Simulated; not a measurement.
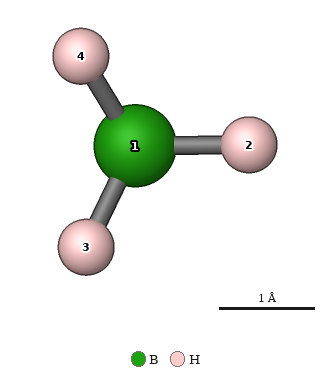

*The structure as given in the input (ball-and-stick view, seen on its broad side; atoms are numbered from 1 in the order of the input).*

# Geometry relaxation, with input and output: BH₃

System: BH₃.
Method: PBE0/def2-SVP, RKS.

Figures and captions count atoms from 1; the log counts them from 0 in places.

Input:
```yaml
crystal:
  periodic: [false, false, false]
  atoms:
    - {symbol: B, position_ang: [-0.828400, 1.032000, -0.205100]}
    - {symbol: H, position_ang: [-2.040900, 0.991000, -0.245400]}
    - {symbol: H, position_ang: [-0.325100, 1.341700, -1.265700]}
    - {symbol: H, position_ang: [-0.402900, 1.677500, 0.731200]}
basis:
  gaussian: {orbitals: def2-SVP}
hamiltonian: {xc: {name: PBE0}}
relax: {}
```

Machine: 1 thread of Arm Neoverse V2, 24 GiB of memory available, shared host.

Run as:
```bash
dft run in.yaml --threads 1 --pin off --max-ram 3480MiB --events-out events.jsonl --progress --plain --runs-dir runs
```

What the program printed:
```
The last accepted step is kept in runs//last_step.txt (removed where the run ends without a failure and the disk answers)
Functional definition: PBE0
  name "PBE0"
  parameter a = 0.25
  parameter kappa = 0.804
  parameter beta = 0.06672455060314922
  exchange = (1 - a)*pbe_x(kappa = kappa, mu = beta*pi^2/3) + a*exact_x
  correlation = pbe_c(beta = beta)
326 factors; integrals over basis functions are off by at most 4.9e-4 eV
mean field evaluation 1: about -720.9736 eV, gradient 1.1e1 eV
mean field evaluation 2: about -721.3582 eV, gradient 5.5e0 eV
mean field evaluation 4: about -721.4701 eV, gradient 1.3e-1 eV
mean field evaluation 8: about -721.4682 eV, gradient 5.8e-4 eV
mean field -721.46823397 eV, -26.5134685698 hartree, gradient 1.3e-5 eV, S^2 0.000000; 0 other end points of the search recorded, 0 dependent functions left out
the calculation of the forces begins
reference -721.46825353 eV, -26.5134692887 hartree; 4, 4 occupied and 25, 25 virtual orbitals, 326 factors
relax step   1: F+E_penalty+E_count = -721.46823397 eV  Δ(F+E_penalty+E_count) = +0.000e0 eV  max|allowed force component| = 3.341e0 eV/Å  Δτ_max = 0.0000 Å  (18 SCF iters, accepted)
these checks for a lower state are left out or cut short: starts, cluster_reference, orbital_swaps, neighbouring_geometries, increment
326 factors; integrals over basis functions are off by at most 4.8e-4 eV
mean field evaluation 16: about -722.0207 eV, gradient 6.4e-5 eV
mean field -722.02072872 eV, -26.5337723771 hartree, gradient 6.4e-5 eV, S^2 0.000000; 0 other end points of the search recorded, 0 dependent functions left out
the calculation of the forces begins
reference -722.02074822 eV, -26.5337730938 hartree; 4, 4 occupied and 25, 25 virtual orbitals, 326 factors
relax step   2: F+E_penalty+E_count = -722.02072872 eV  Δ(F+E_penalty+E_count) = -5.525e-1 eV  max|allowed force component| = 6.831e-1 eV/Å  Δτ_max = 0.1970 Å  (19 SCF iters, accepted)
these checks for a lower state are left out or cut short: starts, cluster_reference, orbital_swaps, neighbouring_geometries, increment
326 factors; integrals over basis functions are off by at most 4.2e-4 eV
mean field -722.05374188 eV, -26.5349855886 hartree, gradient 1.6e-5 eV, S^2 0.000000; 0 other end points of the search recorded, 0 dependent functions left out
the calculation of the forces begins
reference -722.05376135 eV, -26.5349863039 hartree; 4, 4 occupied and 25, 25 virtual orbitals, 326 factors
relax step   3: F+E_penalty+E_count = -722.05374188 eV  Δ(F+E_penalty+E_count) = -3.301e-2 eV  max|allowed force component| = 2.695e-1 eV/Å  Δτ_max = 0.0522 Å  (19 SCF iters, accepted)
these checks for a lower state are left out or cut short: starts, cluster_reference, orbital_swaps, neighbouring_geometries, increment
326 factors; integrals over basis functions are off by at most 4.0e-4 eV
mean field -722.05968976 eV, -26.5352041690 hartree, gradient 2.9e-5 eV, S^2 0.000000; 0 other end points of the search recorded, 0 dependent functions left out
the calculation of the forces begins
reference -722.05970918 eV, -26.5352048828 hartree; 4, 4 occupied and 25, 25 virtual orbitals, 326 factors
relax step   4: F+E_penalty+E_count = -722.05968976 eV  Δ(F+E_penalty+E_count) = -5.948e-3 eV  max|allowed force component| = 1.306e-2 eV/Å  Δτ_max = 0.0121 Å  (18 SCF iters, accepted)
these checks for a lower state are left out or cut short: starts, cluster_reference, orbital_swaps, neighbouring_geometries, increment
326 factors; integrals over basis functions are off by at most 4.0e-4 eV
mean field -722.05970170 eV, -26.5352046077 hartree, gradient 1.0e-5 eV, S^2 0.000000; 0 other end points of the search recorded, 0 dependent functions left out
the calculation of the forces begins
reference -722.05972112 eV, -26.5352053215 hartree; 4, 4 occupied and 25, 25 virtual orbitals, 326 factors
relax step   5: F+E_penalty+E_count = -722.05970170 eV  Δ(F+E_penalty+E_count) = -1.194e-5 eV  max|allowed force component| = 3.020e-4 eV/Å  Δτ_max = 0.0006 Å  (14 SCF iters, accepted)
326 factors; integrals over basis functions are off by at most 4.0e-4 eV
mean field evaluation 32: about -722.0597 eV, gradient 1.0e-5 eV
```

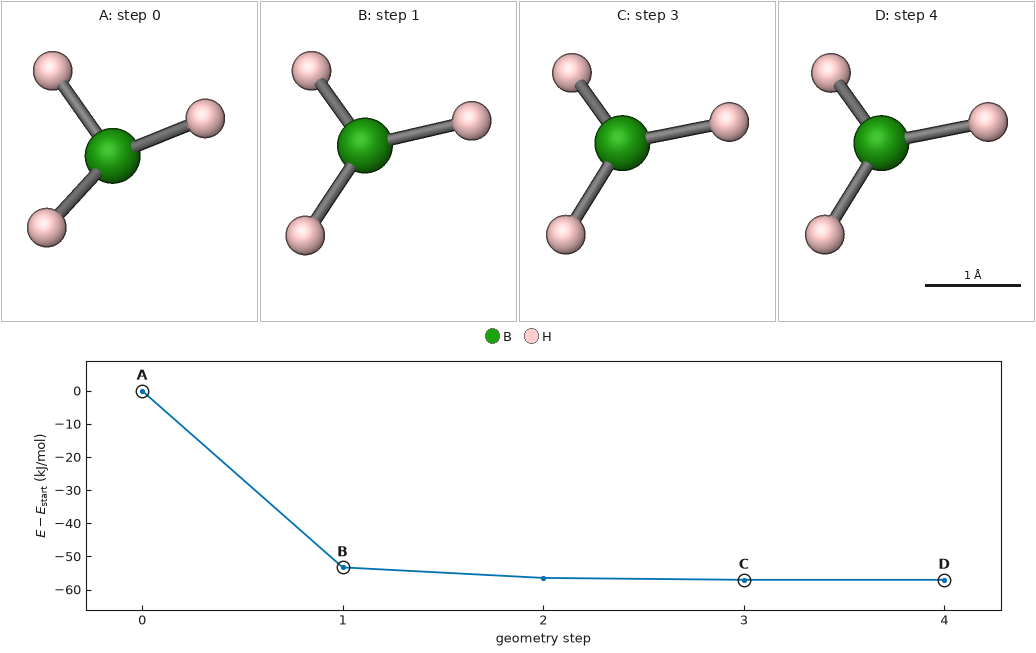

*Frames of the relaxation (ball-and-stick view, seen at a tilt) above the curves, on which the letters mark them (the first geometry is step 0 here and step 1 in the log).*

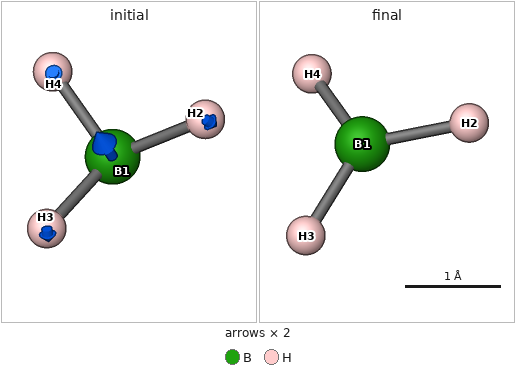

*Before (left) and after (right) the relaxation, at one scale (ball-and-stick view, seen at a tilt). The blue arrows give the displacements, magnified 2 times.*

The atom that moves furthest after the best rigid fit is B1 (0.24 Å). By element the largest moves are B 0.24 Å, H 0.09 Å. Among the contacts that change: B1–H2 1.214 → 1.206 Å. Among the angles that change: H2–B1–H3 113.2° → 120.0°. After 4 geometry steps the energy has fallen by 57.1 kJ/mol. Largest force component: 3.3 eV/Å at the start, 0.0003 eV/Å at the end. (Atoms are counted from 1 in the order of the input.)

```
mean field -722.05970170 eV, -26.5352046077 hartree, gradient 1.0e-5 eV, S^2 0.000000; 1 other end points of the search recorded, 0 dependent functions left out
the calculation of the forces begins
reference -722.05972112 eV, -26.5352053215 hartree; 4, 4 occupied and 25, 25 virtual orbitals, 326 factors
Total energy: -722.05972112 eV, -26.5352053215 hartree
Atom 0 at    -0.899324     1.260547    -0.246250 Å, force     0.000013     0.000052    -0.000005 eV/Å
Atom 1 at    -2.051836     0.904113    -0.231222 Å, force     0.000302     0.000077    -0.000002 eV/Å
Atom 2 at    -0.282948     1.265633    -1.283367 Å, force    -0.000168    -0.000017     0.000286 eV/Å
Atom 3 at    -0.363191     1.611907     0.775839 Å, force    -0.000146    -0.000112    -0.000279 eV/Å
Dipole moment:     0.000001    -0.000002     0.000000 e Å
```

Trajectory as extended XYZ (Å, eV, eV/Å), 5 frames, from step=1 to step=5:
```
4
Properties=species:S:1:pos:R:3:forces:R:3 step=1 energy=-721.46823
B    -0.8284    1.0320   -0.2051   -1.0309   3.3411  -0.5995
H    -2.0409    0.9910   -0.2454    0.1186  -1.1821   0.2032
H    -0.3251    1.3417   -1.2657    0.4644  -1.1125  -0.0008
H    -0.4029    1.6775    0.7312    0.4480  -1.0465   0.3970
4
Properties=species:S:1:pos:R:3:forces:R:3 step=2 energy=-722.02073
B    -0.8860    1.2174   -0.2385   -0.2103   0.6831  -0.1226
H    -2.0774    0.9120   -0.2335    0.5673  -0.0739   0.0345
H    -0.2761    1.2801   -1.3048   -0.1957  -0.2299   0.4880
H    -0.3578    1.6327    0.7918   -0.1613  -0.3793  -0.4000
4
Properties=species:S:1:pos:R:3:forces:R:3 step=3 energy=-722.05374
B    -0.9012    1.2666   -0.2473    0.0298  -0.0927   0.0169
H    -2.0632    0.8984   -0.2307    0.2695   0.1173  -0.0092
H    -0.2759    1.2637   -1.2937   -0.1593   0.0297   0.2457
H    -0.3570    1.6135    0.7868   -0.1399  -0.0543  -0.2534
4
Properties=species:S:1:pos:R:3:forces:R:3 step=4 energy=-722.05969
B    -0.8993    1.2606   -0.2463    0.0004  -0.0008   0.0002
H    -2.0524    0.9039   -0.2312    0.0131   0.0043  -0.0002
H    -0.2827    1.2656   -1.2838   -0.0072   0.0002   0.0118
H    -0.3629    1.6121    0.7763   -0.0063  -0.0038  -0.0118
4
Properties=species:S:1:pos:R:3:forces:R:3 step=5 energy=-722.05970
B    -0.8993    1.2605   -0.2462    0.0000   0.0001   0.0000
H    -2.0518    0.9041   -0.2312    0.0003   0.0001   0.0000
H    -0.2829    1.2656   -1.2834   -0.0002   0.0000   0.0003
H    -0.3632    1.6119    0.7758   -0.0001  -0.0001  -0.0003
```

Key numbers:

| quantity | value |
| --- | --- |
| outcome | converged |
| total energy | −26.535205 hartree |
| basis functions | 29 |
| largest force | 0.000 eV/Å |
| SCF solution under orbital rotations | stable |
| dipole moment | 0.00 D |
| wall time | 1.5 s |
| peak memory | 0.083 GiB |
